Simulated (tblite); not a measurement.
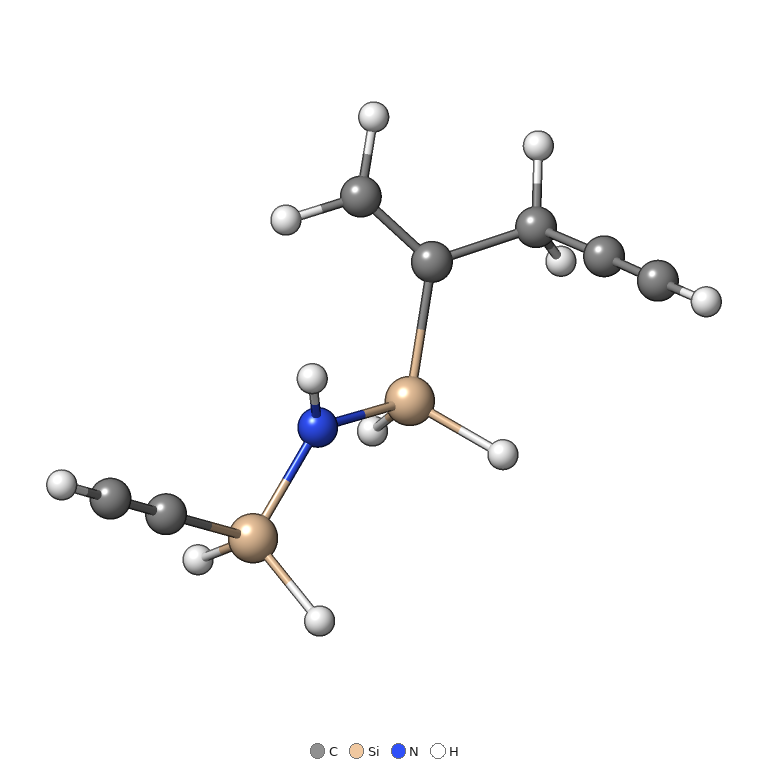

(Drawn from a calculation with tblite.)

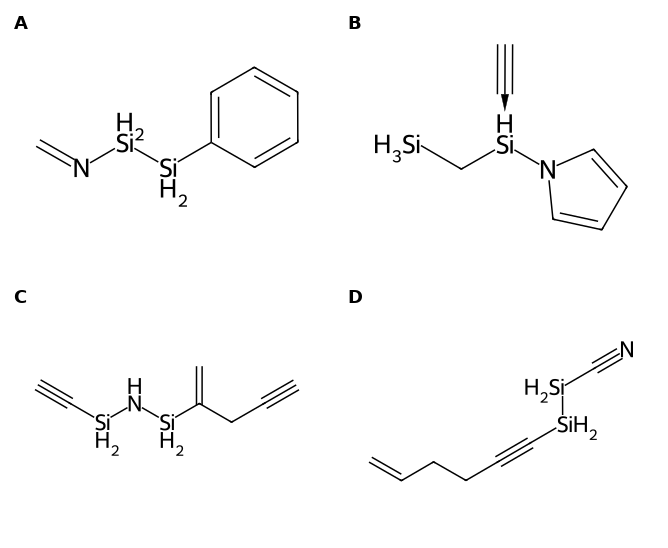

**Which structural formula matches the 3D model?**

C, `C#CCC(=C)[SiH2]N[SiH2]C#C`.

Time and hardware: 4 timed runs behind this (inputs of 21 atoms) needed 1.2 to 1.3 s of wall time each, on one thread of Arm Neoverse V1. The hosts were shared, so the times are rough.
